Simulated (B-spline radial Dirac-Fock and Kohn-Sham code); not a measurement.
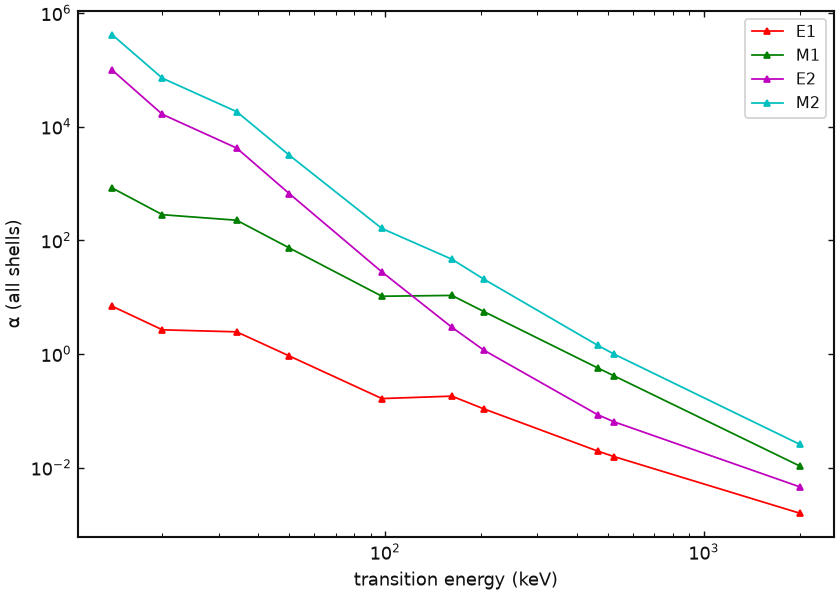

Total internal conversion coefficients against transition energy, at the marked points and joined by straight lines (also across edges). The total sums all shells and leaves out internal pair formation. System: einsteinium (Z = 99). Level of theory: a Dirac–Hartree–Slater potential of the neutral atom, no hole, surface-current nucleus; calculated with a B-spline radial code.

What can be read from it?

E1 goes from 6.94 at 13.9 keV to 0.00158 at 2000 keV; M1 goes from 836 at 13.9 keV to 0.0107 at 2000 keV; E2 goes from 99600 at 13.9 keV to 0.00459 at 2000 keV; M2 goes from 418000 at 13.9 keV to 0.0257 at 2000 keV.
